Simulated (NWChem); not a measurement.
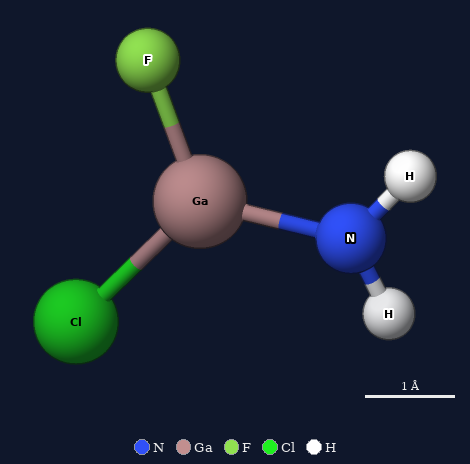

Figure 1. The structure as given in the input (ball-and-stick view, seen at a tilt). Sticks mark near contacts. Bond lengths as drawn: Cl–Ga 2.12 Å, F–Ga 1.74 Å, Ga–N 1.79 Å and H–N 1.00 to 1.01 Å.

# GaNH2ClF: single-point calculation (part 1 of 3)

The run: single-point calculation of GaNH2ClF, multiplicity 3, SMILES [NH2][Ga]([F])[Cl]. Method and program: HF/3-21G, UHF (NWChem 7.3.0).

The geometry is that of the parent species in another charge or spin state. The geometry comes from this level: PBE0-D4/def2-TZVP.

**The input**
```
start run
title "ClFGaH2N"
memory 2200 mb
geometry units angstrom noautosym nocenter noautoz
 N     -0.193400     1.027000    -0.045900
 Ga     0.233000    -0.711000     0.012900
 F      1.569300    -1.221300     1.009300
 Cl    -0.740100    -2.208600    -1.123700
 H      0.201900     1.691500     0.596800
 H     -1.028600     1.358600    -0.495600
end
basis spherical bse
 * library 3-21G
end
scf
 triplet
 uhf
 thresh 1e-08
 maxiter 80
end
task scf energy
```

Machine: 1 thread of Intel Xeon (Granite Rapids), 32 GiB of memory available, shared host.

Run as:
```bash
nwchem run.nw > run.out
```

**Output**
```
Northwest Computational Chemistry Package (NWChem) 7.3.0
             --------------------------------------------------------

           Job information
           ---------------

    nwchem branch   = 7.3.0
    use scalapack   = T
    input           = run.nw
    prefix          = run.
    data base       = ./run.db
    status          = startup
    nproc           =        1

           Memory information
           ------------------

    heap     =     72089594 doubles =      550.0 Mbytes
    stack    =     72089599 doubles =      550.0 Mbytes
    global   =    144179200 doubles =     1100.0 Mbytes (distinct from heap & stack)
    total    =    288358393 doubles =     2200.0 Mbytes
    verify   = yes
    hardfail = no

           Directory information
           ---------------------

  0 permanent = .
  0 scratch   = .

                                NWChem Input Module
                                -------------------

                                     ClFGaH2N
                                     --------

 Scaling coordinates for geometry "geometry" by  1.889725989
 (inverse scale =  0.529177249)

                             Geometry "geometry" -> ""
                             -------------------------

 Output coordinates in angstroms (scale by  1.889725989 to convert to a.u.)

  No.       Tag          Charge          X              Y              Z
 ---- ---------------- ---------- -------------- -------------- --------------
    1 N                    7.0000    -0.19340000     1.02700000    -0.04590000
    2 Ga                  31.0000     0.23300000    -0.71100000     0.01290000
    3 F                    9.0000     1.56930000    -1.22130000     1.00930000
    4 Cl                  17.0000    -0.74010000    -2.20860000    -1.12370000
    5 H                    1.0000     0.20190000     1.69150000     0.59680000
    6 H                    1.0000    -1.02860000     1.35860000    -0.49560000

      Atomic Mass
      -----------

      N                 14.003070
      Ga                68.925700
      F                 18.998400
      Cl                34.968850
      H                  1.007825

 Effective nuclear repulsion energy (a.u.)     362.4607189056

            Nuclear Dipole moment (a.u.)
            ----------------------------
        X                 Y               Z
 ---------------- ---------------- ----------------
    12.4429007718  -114.0256882057   -18.5937698920

            XYZ format geometry
            -------------------
     6
 geometry
 N                    -0.19340000     1.02700000    -0.04590000
 Ga                    0.23300000    -0.71100000     0.01290000
 F                     1.56930000    -1.22130000     1.00930000
 Cl                   -0.74010000    -2.20860000    -1.12370000
 H                     0.20190000     1.69150000     0.59680000
 H                    -1.02860000     1.35860000    -0.49560000

 ==============================================================================
                                internuclear distances
 ------------------------------------------------------------------------------
       center one      |      center two      | atomic units |  angstroms
 ------------------------------------------------------------------------------
    2 Ga               |   1 N                |     3.38357  |     1.79051
    3 F                |   2 Ga               |     3.29426  |     1.74325
    4 Cl               |   2 Ga               |     4.00051  |     2.11698
    5 H                |   1 N                |     1.89998  |     1.00543
    6 H                |   1 N                |     1.89891  |     1.00486
 ------------------------------------------------------------------------------
                         number of included internuclear distances:          5
 ==============================================================================

 ==============================================================================
                                 internuclear angles
 ------------------------------------------------------------------------------
        center 1       |       center 2       |       center 3       |  degrees
 ------------------------------------------------------------------------------
    2 Ga               |   1 N                |   5 H                |   121.80
    2 Ga               |   1 N                |   6 H                |   122.21
    5 H                |   1 N                |   6 H                |   113.25
    1 N                |   2 Ga               |   3 F                |   119.04
    1 N                |   2 Ga               |   4 Cl               |   124.03
    3 F                |   2 Ga               |   4 Cl               |   116.88
 ------------------------------------------------------------------------------
                            number of included internuclear angles:          6
 ==============================================================================

 Summary of "ao basis" -> "" (spherical)
 ------------------------------------------------------------------------------
       Tag                 Description            Shells   Functions and Types
 ---------------- ------------------------------  ------  ---------------------
 *                           3-21G                    on all atoms

                      Basis "ao basis" -> "ao basis" (spherical)
                      -----
  [basis functions not shown]

 Summary of "ao basis" -> "ao basis" (spherical)
 ------------------------------------------------------------------------------
       Tag                 Description            Shells   Functions and Types
 ---------------- ------------------------------  ------  ---------------------
 N                           3-21G                   5        9   3s2p
 Ga                          3-21G                  10       22   5s4p1d
 F                           3-21G                   5        9   3s2p
 Cl                          3-21G                   7       13   4s3p
 H                           3-21G                   2        2   2s

                                 NWChem SCF Module
                                 -----------------

                                     ClFGaH2N

  ao basis        = "ao basis"
  functions       =    57
  atoms           =     6
  alpha electrons =    34
  beta  electrons =    32
  charge          =   0.00
  wavefunction    = UHF
  input vectors   = atomic
  output vectors  = ./run.movecs
  use symmetry    = F
  symmetry adapt  = F

 Summary of "ao basis" -> "ao basis" (spherical)
 ------------------------------------------------------------------------------
       Tag                 Description            Shells   Functions and Types
 ---------------- ------------------------------  ------  ---------------------
 N                           3-21G                   5        9   3s2p
 Ga                          3-21G                  10       22   5s4p1d
 F                           3-21G                   5        9   3s2p
 Cl                          3-21G                   7       13   4s3p
 H                           3-21G                   2        2   2s

 Forming initial guess at       0.0s

      Superposition of Atomic Density Guess
      -------------------------------------

 Sum of atomic energies:       -2524.94196136

      Non-variational initial energy
      ------------------------------

 Total energy =   -2525.653486
 1-e energy   =   -4244.828301
 2-e energy   =    1356.714096
 HOMO         =      -0.337026
 LUMO         =      -0.034579

 Starting SCF solution at       0.1s

 ----------------------------------------------
         Quadratically convergent UHF

 Convergence threshold     :          1.000E-08
 Maximum no. of iterations :           80
 Integral*density screening:          1.000E-10
 ----------------------------------------------

              iter       energy          gnorm     gmax       time
             ----- ------------------- --------- --------- --------
                 1    -2525.2291310857  8.54D-01  2.06D-01      0.3
                 2    -2525.3265064486  2.56D-01  6.09D-02      0.5
                 3    -2525.3400681156  1.58D-02  8.05D-03      1.0
                 4    -2525.3413695536  8.40D-03  2.51D-03      2.3
                 5    -2525.3414756235  7.11D-04  2.08D-04      3.4
                 6    -2525.3414760421  2.15D-06  9.40D-07      5.0
                 7    -2525.3414760421  2.29D-09  7.39D-10      6.5

       Final UHF  results
       ------------------

         Total SCF energy =  -2525.341476042106
      One electron energy =  -4243.734818004436
      Two electron energy =   1355.932623056713
 Nuclear repulsion energy =    362.460718905617

                       Sz =      1.0000
                 Sz(Sz+1) =      2.0000
                      S^2 =      2.0100

        Time for solution =      6.3s

          Final alpha eigenvalues
          -----------------------

              1
    1 -376.5036
    2 -104.0581
    3  -48.0325
    4  -42.2917
    5  -42.2908
    6  -42.2898
    7  -26.0711
    8  -15.6710
    9  -10.4539
   10   -7.9185
   11   -7.9129
   12   -7.9126
   13   -6.4151
   14   -4.4897
   15   -4.4890
   16   -4.4848
   17   -1.4834
   18   -1.3590
   19   -1.1794
   20   -1.1717
   21   -1.1697
   22   -1.1668
   23   -1.1620
   24   -1.0554
   25   -0.8292
   26   -0.7625
   27   -0.6907
   28   -0.6014
   29   -0.5603
   30   -0.5532
   31   -0.5015
   32   -0.4411
   33   -0.4381
   34   -0.1739
   35    0.0569
   36    0.1397
   37    0.1548
   38    0.2270
   39    0.2577
   40    0.2853
   41    0.2925
   42    0.4446
   43    0.4656
   44    0.8142

          Final beta eigenvalues
          ----------------------

              1
    1 -376.5025
    2 -104.0562
    3  -48.0303
    4  -42.2901
    5  -42.2897
    6  -42.2888
    7  -26.0675
    8  -15.6302
    9  -10.4513
   10   -7.9130
   11   -7.9116
   12   -7.9107
   13   -6.4098
   14   -4.4881
   15   -4.4832
   16   -4.4824
   17   -1.4720
   18   -1.2251
   19   -1.1754
   20   -1.1668
   21   -1.1633
   22   -1.1585
   23   -1.1494
   24   -1.0402
   25   -0.7943
   26   -0.7077
   27   -0.5801
   28   -0.5509
   29   -0.5502
   30   -0.4769
   31   -0.4354
   32   -0.4333
   33   -0.0361
   34    0.0805
   35    0.1487
   36    0.1743
   37    0.1876
   38    0.2489
   39    0.2832
   40    0.2983
   41    0.3421
   42    0.4737
   43    0.4931
   44    0.8192

                    UHF Final Alpha Molecular Orbital Analysis
                    ------------------------------------------

 Vector   17  Occ=1.000000D+00  E=-1.483380D+00
              MO Center=  1.5D+00, -1.2D+00,  9.4D-01, r^2= 4.4D-01
   Bfn.  Coefficient  Atom+Function         Bfn.  Coefficient  Atom+Function
  ----- ------------  ---------------      ----- ------------  ---------------
    37      0.788041  3 F  s                 32     -0.247434  3 F  s
    33      0.234417  3 F  s

 Vector   18  Occ=1.000000D+00  E=-1.359047D+00
              MO Center= -2.1D-01,  1.0D+00, -1.5D-02, r^2= 7.8D-01
   Bfn.  Coefficient  Atom+Function         Bfn.  Coefficient  Atom+Function
  ----- ------------  ---------------      ----- ------------  ---------------
     6      0.738681  1 N  s                  1     -0.230791  1 N  s
     2      0.221991  1 N  s

 Vector   19  Occ=1.000000D+00  E=-1.179449D+00
              MO Center=  1.7D-01, -7.9D-01, -5.4D-02, r^2= 4.8D-01
   Bfn.  Coefficient  Atom+Function         Bfn.  Coefficient  Atom+Function
  ----- ------------  ---------------      ----- ------------  ---------------
    28      0.615251  2 Ga d -1              30     -0.462021  2 Ga d  1
    27      0.434572  2 Ga d -2              31     -0.332646  2 Ga d  2
    50      0.233954  4 Cl s

 Vector   20  Occ=1.000000D+00  E=-1.171677D+00
              MO Center=  2.3D-01, -7.0D-01,  1.3D-02, r^2= 2.2D-01
   Bfn.  Coefficient  Atom+Function         Bfn.  Coefficient  Atom+Function
  ----- ------------  ---------------      ----- ------------  ---------------
    28      0.693017  2 Ga d -1              27     -0.623501  2 Ga d -2
    29      0.279190  2 Ga d  0              30      0.152299  2 Ga d  1
```

Time and hardware: the NWChem run behind this (6 atoms in its input) needed 7.2 s (wall time) on one thread of Intel Xeon 6975P-C (Granite Rapids). The machine was shared with other jobs, which can slow a run.
